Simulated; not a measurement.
**MoS$_{2}$: geometry relaxation (part 1 of 2)**

System: MoS$_{2}$ (slab, 6 atoms in the cell).
Method: DFT PBE+D3(BJ), scalar-relativistic, plane waves, PAW, PAW set soft_1, no spin polarisation.

The input holds or restrains some coordinates. Forces given for the steps count only the free coordinates. Figures and captions count atoms from 1; the log counts them from 0 in places.

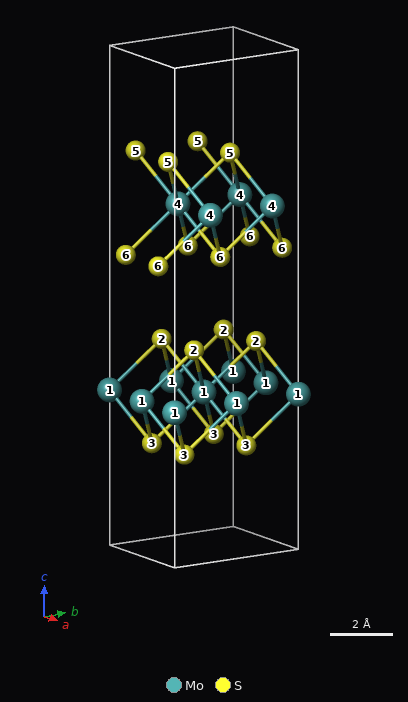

Fig. 1: The input geometry (ball-and-stick view of the 2 × 2 repeat of the cell, with the vacuum cut short, seen slightly off an axis; atoms are numbered from 1 in the order of the input). An atom can appear more than once, as a periodic image. Near neighbours in the periodic cell (some may lie outside the picture): Mo has 6 S at 2.42 Å; S has 3 Mo at 2.42 Å.

## Results in brief

```csv
quantity,value
outcome,converged under the restraints of the input
electrons treated,52
free energy,−13526.1641 eV
"work function, top face",5.10 eV
"work function, bottom face",5.10 eV
Fermi energy,3.427 eV
gap on the k-point mesh,none (metallic)
final volume,203.72 Å³
work function (upper face),5.10 eV
"largest force (length of the vector) at the end, held atoms and coordinates included",0.050 eV/Å
hardware,"2 threads of Arm Neoverse N1, 24 GiB of memory available, shared host"
wall time,1.7 min (CPU time 3.4 min)
peak memory,0.56 GiB
```

## Input
```yaml
crystal:
  lattice:
    - [3.1348192572, 0.0, 0.0]
    - [-1.5674096286, 2.714833113, 0.0]
    - [0.0, 0.0, 23.9379458648]
  atoms:
    - { symbol: Mo, position: [0.0, 0.0, 0.2551421603] }
    - { symbol: S, position: [0.3333333333, 0.6666666667, 0.3220853779] }
    - { symbol: S, position: [0.6666666667, 0.3333333333, 0.1879860547] }
    - { symbol: Mo, position: [-0.1666666667, 0.6666666667, 0.515732022] }
    - { symbol: S, position: [0.1666666667, 1.3333333333, 0.5828870334] }
    - { symbol: S, position: [0.5, 1.0, 0.4487870212] }
basis:
  ecutwfc: 420
kpoints:
  mp_grid: { grid: [12, 12, 1] }
hamiltonian:
  xc: pbe
  pseudopotentials: { kind: paw, paw: { folder: soft_1 } }
  dispersion: d3bj
scf:
  occupations: { method: gaussian, width: 0.1 }
output:
  forces: true
  eigenvalues: true
relax:
  adjacent_minimum: "off"
  f_tol: 0.003
  max_steps: 20
  constraints: [{ site: 2 }, { sites: [0, 1, 3, 4, 5], fix: xy }]
efield:
  axis: 3
  dipole_correction: true
  ramp_width: 0.04
```

Launched with:
```bash
dft run input.yaml --threads 2 --pin off --max-ram 6144MiB --backend cpu --events-out ev --progress --plain --runs-dir out
```

## Log
```
Engine: dft, aarch64-unknown-linux-gnu
Pseudopotentials: kind: paw
Pseudopotential: Mo, paw, valence charge 14, recommended cutoff 420 eV (normal), [file]
Pseudopotential: S, paw, valence charge 6, recommended cutoff 420 eV (normal), [file]
Functional definition: PBE
  parameter kappa = 0.804
  parameter beta = 0.06672455060314922
  exchange = pbe_x(kappa = kappa, mu = beta*pi^2/3)
  correlation = pbe_c(beta = beta)
Crystal: 6 atoms, lattice volume = 203.724 Å³
Basis set: ecut = 420 eV, 3957 PW (Γ), exchange–correlation on 48×48×324 points (8 copies of the dense FFT grid, shifted against one another)
Bands: 32, of which v1, the nominal top of the filled ones, is band 26 counted from 1 (25 counted from 0)
Symmetry: 2 space group operations
k-points: 43 of 144 (time reversal used)
Non-local potential: Mo, projectors of the file, l = 0: 3, l = 1: 2, l = 2: 2, l = 3: 1
Non-local potential: S, projectors of the file, l = 0: 2, l = 1: 2, l = 2: 1
PAW form: soft (Blöchl's): semilocal exchange-correlation on the pseudo side does not see the compensation charge
PAW one-centre angular grid: Mo, 590 points (default); XC on 64 Gauss nodes
PAW one-centre angular grid: S, 110 points (default); XC on 64 Gauss nodes
Initial density: superposition of atomic densities (neutral atoms: chi_scale 0, normalization atom)
Initial wavefunctions: pseudopotential atomic-orbital guess
Functional: x = pbe(κ = 0.804, μ = 0.2195149727645171), c = pbe(β = 0.06672455060314922)
SCF iter   1: F=—  HF=-13529.198785 eV  |F-HF|=—  |Δ(HF+E_count)|=         —  Δρ=6.56e-2  dr2=1.48e1  ethr=3.10e-3  p=0.000 e·Å  D=5.45e-7 V/Å  ΔV_dip=-0.00 eV  dr2_dipole=8.85e-8  V_vac-E_F(+/−)=5.43/5.43 eV  ⟨swp⟩=9.8  Hψ=8316  notcnv=0
efield: sawtooth ramp at fractional position 0.8654 (placed from the atoms, in the widest stretch of the axis that holds none; the zero of the levels goes with the place), width 0.0400; the density the first Hamiltonian is built on has a dipole p = 0.000 e·Å; the dipole correction subtracts the counter field D = 5.45e-7 V/Å, which shifts the + side's vacuum level by -0.00 eV against the − side's; the planar-averaged density in the ramp window peaks in size at 1.0e-6 e/Å³
preconditioner: auto → LDOS  [metal: Δε(μ)=0.087 eV  Ē_g=8.313 eV  σ=0.100 eV  W_gap=0.42  n_scr=16 (ndim 8)  ℏωp=15.6 eV  f_vac=0.462  D(μ)=2.78/eV (n_scr^D=10)  β→1.0]
SCF iter   2: F=—  HF=-13527.077416 eV  |F-HF|=—  |Δ(HF+E_count)|=    2.12e0  Δρ=4.22e-2  dr2=4.28e0  ethr=3.10e-3  p=0.001 e·Å  D=5.95e-4 V/Å  ΔV_dip=-0.01 eV  dr2_dipole=1.87e-4  V_vac-E_F(+/−)=4.77/4.78 eV  ⟨swp⟩=3.7  Hψ=3932  notcnv=0  defer=48
SCF iter   3: F=—  HF=-13526.215661 eV  |F-HF|=—  |Δ(HF+E_count)|=   8.62e-1  Δρ=9.29e-3  dr2=2.58e-1  ethr=3.10e-3  p=0.000 e·Å  D=3.18e-4 V/Å  ΔV_dip=-0.01 eV  dr2_dipole=8.84e-6  V_vac-E_F(+/−)=5.15/5.16 eV  ⟨swp⟩=3.0  Hψ=3197  notcnv=0  defer=42
SCF iter   4: F=—  HF=-13526.160915 eV  |F-HF|=—  |Δ(HF+E_count)|=   5.47e-2  Δρ=9.73e-4  dr2=1.07e-3  ethr=4.96e-4  p=-0.000 e·Å  D=-1.62e-4 V/Å  ΔV_dip=0.00 eV  dr2_dipole=1.50e-6  V_vac-E_F(+/−)=5.13/5.12 eV  ⟨swp⟩=2.7  Hψ=2904  notcnv=0  defer=42
SCF iter   5: F=—  HF=-13526.162018 eV  |F-HF|=—  |Δ(HF+E_count)|=   1.10e-3  Δρ=2.53e-4  dr2=1.20e-4  ethr=2.05e-6  p=0.000 e·Å  D=1.63e-4 V/Å  ΔV_dip=-0.00 eV  dr2_dipole=1.37e-6  V_vac-E_F(+/−)=5.10/5.10 eV  ⟨swp⟩=2.7  Hψ=2768  notcnv=0  defer=42
SCF iter   6: F=—  HF=-13526.162003 eV  |F-HF|=—  |Δ(HF+E_count)|=   1.58e-5  Δρ=7.01e-5  dr2=1.42e-5  ethr=2.30e-7  p=-0.000 e·Å  D=-6.55e-5 V/Å  ΔV_dip=0.00 eV  dr2_dipole=1.18e-7  V_vac-E_F(+/−)=5.10/5.10 eV  ⟨swp⟩=3.3  Hψ=3082  notcnv=0  defer=42
SCF iter   7: F=—  HF=-13526.162004 eV  |F-HF|=—  |Δ(HF+E_count)|=   1.69e-6  Δρ=1.83e-5  dr2=8.88e-7  ethr=2.73e-8  p=0.000 e·Å  D=6.59e-6 V/Å  ΔV_dip=-0.00 eV  dr2_dipole=2.62e-8  V_vac-E_F(+/−)=5.10/5.10 eV  ⟨swp⟩=2.1  Hψ=2340  notcnv=0  defer=42
SCF iter   8: F=-13526.162004 eV  HF=-13526.162004 eV  |F-HF|=9.92e-9  |Δ(HF+E_count)|=   1.91e-7  Δρ=6.33e-6  dr2=9.48e-8  ethr=4.33e-10  p=-0.000 e·Å  D=-5.02e-7 V/Å  ΔV_dip=0.00 eV  dr2_dipole=1.90e-10  V_vac-E_F(+/−)=5.10/5.10 eV  ⟨swp⟩=12.8  Hψ=8078  notcnv=0
SCF 1 converged in 8 iterations: F = -13526.162004 eV  dr2 = 9.48e-8
  greatest PAW one-centre occupation: 0.999 electrons in one spin orbital (limit 2), on the Mo atom at site 0 (counted from 0), in its partial waves of l = 0
relax step   1: F+E_penalty+E_count = -13526.16200444 eV  Δ(F+E_penalty+E_count) = +0.000e0 eV  max|allowed force component| = 6.347e-2 eV/Å  Δτ_max = 0.0000 Å  (8 SCF iters, dr2 threshold 2.25e-7 eV, accepted)
Initial density: handed on by an earlier stage of this run
Initial wavefunctions: those handed on with the density
iter 1 solved again at ethr=2.16e-4 eV; its pass at ethr=3.10e-3 eV (dr2=1.13e-1 eV) is discarded
SCF iter   1: F=—  HF=-13526.186876 eV  |F-HF|=—  |Δ(HF+E_count)|=         —  Δρ=7.69e-3  dr2=1.02e-1  ethr=2.16e-4  p=-0.000 e·Å  D=-1.87e-6 V/Å  ΔV_dip=0.00 eV  dr2_dipole=3.14e-4  V_vac-E_F(+/−)=5.09/5.09 eV  ⟨swp⟩=2.2  Hψ=6073  notcnv=0  defer=45
efield: sawtooth ramp at fractional position 0.8654 (handed on by an earlier solve), width 0.0400; the density the first Hamiltonian is built on has a dipole p = -0.000 e·Å; the dipole correction subtracts the counter field D = -1.87e-6 V/Å, which shifts the + side's vacuum level by +0.00 eV against the − side's; the planar-averaged density in the ramp window peaks in size at 1.1e-6 e/Å³
preconditioner: auto → LDOS  [metal: Δε(μ)=0.031 eV  Ē_g=7.420 eV  σ=0.100 eV  W_gap=0.17  n_scr=16 (ndim 8)  ℏωp=15.6 eV  f_vac=0.463  D(μ)=3.36/eV (n_scr^D=12)  β→1.0]
SCF iter   2: F=—  HF=-13526.177206 eV  |F-HF|=—  |Δ(HF+E_count)|=   9.67e-3  Δρ=3.34e-3  dr2=5.10e-2  ethr=1.96e-4  p=0.000 e·Å  D=3.26e-4 V/Å  ΔV_dip=-0.01 eV  dr2_dipole=2.86e-3  V_vac-E_F(+/−)=5.09/5.10 eV  ⟨swp⟩=2.3  Hψ=2597  notcnv=0  defer=45
SCF iter   3: F=—  HF=-13526.164515 eV  |F-HF|=—  |Δ(HF+E_count)|=   1.27e-2  Δρ=1.01e-3  dr2=3.25e-3  ethr=9.81e-5  p=0.001 e·Å  D=8.77e-4 V/Å  ΔV_dip=-0.02 eV  dr2_dipole=1.55e-4  V_vac-E_F(+/−)=5.07/5.09 eV  ⟨swp⟩=2.0  Hψ=2530  notcnv=0  defer=45
SCF iter   4: F=—  HF=-13526.163511 eV  |F-HF|=—  |Δ(HF+E_count)|=   1.00e-3  Δρ=1.69e-4  dr2=2.48e-4  ethr=6.25e-6  p=0.000 e·Å  D=7.48e-5 V/Å  ΔV_dip=-0.00 eV  dr2_dipole=4.23e-5  V_vac-E_F(+/−)=5.09/5.10 eV  ⟨swp⟩=2.8  Hψ=2590  notcnv=0  defer=45
SCF iter   5: F=—  HF=-13526.163446 eV  |F-HF|=—  |Δ(HF+E_count)|=   6.57e-5  Δρ=5.66e-5  dr2=3.21e-5  ethr=4.76e-7  p=0.000 e·Å  D=1.12e-4 V/Å  ΔV_dip=-0.00 eV  dr2_dipole=6.27e-6  V_vac-E_F(+/−)=5.09/5.09 eV  ⟨swp⟩=2.4  Hψ=2348  notcnv=0  defer=45
SCF iter   6: F=—  HF=-13526.163443 eV  |F-HF|=—  |Δ(HF+E_count)|=   2.43e-6  Δρ=1.21e-5  dr2=4.61e-7  ethr=6.18e-8  p=-0.000 e·Å  D=-1.44e-5 V/Å  ΔV_dip=0.00 eV  dr2_dipole=4.96e-8  V_vac-E_F(+/−)=5.10/5.09 eV  ⟨swp⟩=2.6  Hψ=2081  notcnv=0  defer=45
SCF iter   7: F=-13526.163443 eV  HF=-13526.163443 eV  |F-HF|=7.29e-9  |Δ(HF+E_count)|=   2.85e-7  Δρ=2.96e-6  dr2=3.36e-8  ethr=4.84e-10  p=-0.000 e·Å  D=-4.81e-5 V/Å  ΔV_dip=0.00 eV  dr2_dipole=1.56e-9  V_vac-E_F(+/−)=5.10/5.09 eV  ⟨swp⟩=12.4  Hψ=7416  notcnv=0
SCF 2 converged in 7 iterations: F = -13526.163443 eV  dr2 = 3.36e-8
relax step   2: F+E_penalty+E_count = -13526.16344343 eV  Δ(F+E_penalty+E_count) = -1.439e-3 eV  max|allowed force component| = 7.675e-2 eV/Å  Δτ_max = 0.1213 Å  (7 SCF iters, dr2 threshold 2.52e-7 eV, accepted)
SCF iter   1: F=—  HF=-13526.166969 eV  |F-HF|=—  |Δ(HF+E_count)|=         —  Δρ=2.46e-3  dr2=1.06e-2  ethr=2.00e-4  p=-0.000 e·Å  D=-4.84e-5 V/Å  ΔV_dip=0.00 eV  dr2_dipole=6.59e-4  V_vac-E_F(+/−)=5.10/5.09 eV  ⟨swp⟩=2.6  Hψ=3123  notcnv=0  defer=44
efield: sawtooth ramp at fractional position 0.8654 (handed on by an earlier solve), width 0.0400; the density the first Hamiltonian is built on has a dipole p = -0.000 e·Å; the dipole correction subtracts the counter field D = -4.84e-5 V/Å, which shifts the + side's vacuum level by +0.00 eV against the − side's; the planar-averaged density in the ramp window peaks in size at 1.3e-6 e/Å³
preconditioner: auto → LDOS  [metal: Δε(μ)=0.043 eV  Ē_g=7.407 eV  σ=0.100 eV  W_gap=0.24  n_scr=16 (ndim 8)  ℏωp=15.6 eV  f_vac=0.466  D(μ)=3.36/eV (n_scr^D=12)  β→1.0]
SCF iter   2: F=—  HF=-13526.165431 eV  |F-HF|=—  |Δ(HF+E_count)|=   1.54e-3  Δρ=1.04e-3  dr2=5.11e-3  ethr=2.04e-5  p=0.000 e·Å  D=1.75e-4 V/Å  ΔV_dip=-0.00 eV  dr2_dipole=1.11e-4  V_vac-E_F(+/−)=5.09/5.10 eV  ⟨swp⟩=3.2  Hψ=3083  notcnv=0  defer=45
SCF iter   3: F=—  HF=-13526.164182 eV  |F-HF|=—  |Δ(HF+E_count)|=   1.25e-3  Δρ=3.39e-4  dr2=3.48e-4  ethr=9.83e-6  p=-0.000 e·Å  D=-2.36e-4 V/Å  ΔV_dip=0.01 eV  dr2_dipole=8.04e-6  V_vac-E_F(+/−)=5.10/5.10 eV  ⟨swp⟩=2.0  Hψ=2371  notcnv=0  defer=45
SCF iter   4: F=—  HF=-13526.164092 eV  |F-HF|=—  |Δ(HF+E_count)|=   8.94e-5  Δρ=4.58e-5  dr2=1.63e-5  ethr=6.69e-7  p=-0.000 e·Å  D=-4.22e-5 V/Å  ΔV_dip=0.00 eV  dr2_dipole=2.29e-6  V_vac-E_F(+/−)=5.10/5.10 eV  ⟨swp⟩=2.6  Hψ=2560  notcnv=0  defer=45
SCF iter   5: F=—  HF=-13526.164090 eV  |F-HF|=—  |Δ(HF+E_count)|=   2.27e-6  Δρ=1.39e-5  dr2=2.42e-6  ethr=3.14e-8  p=-0.000 e·Å  D=-6.54e-5 V/Å  ΔV_dip=0.00 eV  dr2_dipole=3.75e-7  V_vac-E_F(+/−)=5.10/5.10 eV  ⟨swp⟩=2.7  Hψ=2552  notcnv=0  defer=45
SCF iter   6: F=-13526.164090 eV  HF=-13526.164090 eV  |F-HF|=6.77e-9  |Δ(HF+E_count)|=   6.62e-8  Δρ=3.65e-6  dr2=5.38e-8  ethr=7.08e-10  p=-0.000 e·Å  D=-3.22e-5 V/Å  ΔV_dip=0.00 eV  dr2_dipole=1.13e-8  V_vac-E_F(+/−)=5.10/5.10 eV  ⟨swp⟩=11.8  Hψ=7275  notcnv=0
SCF 3 converged in 6 iterations: F = -13526.164090 eV  dr2 = 5.38e-8
relax step   3: F+E_penalty+E_count = -13526.16409002 eV  Δ(F+E_penalty+E_count) = -6.466e-4 eV  max|allowed force component| = 1.031e-2 eV/Å  Δτ_max = 0.0395 Å  (6 SCF iters, dr2 threshold 3.68e-7 eV, accepted)
```
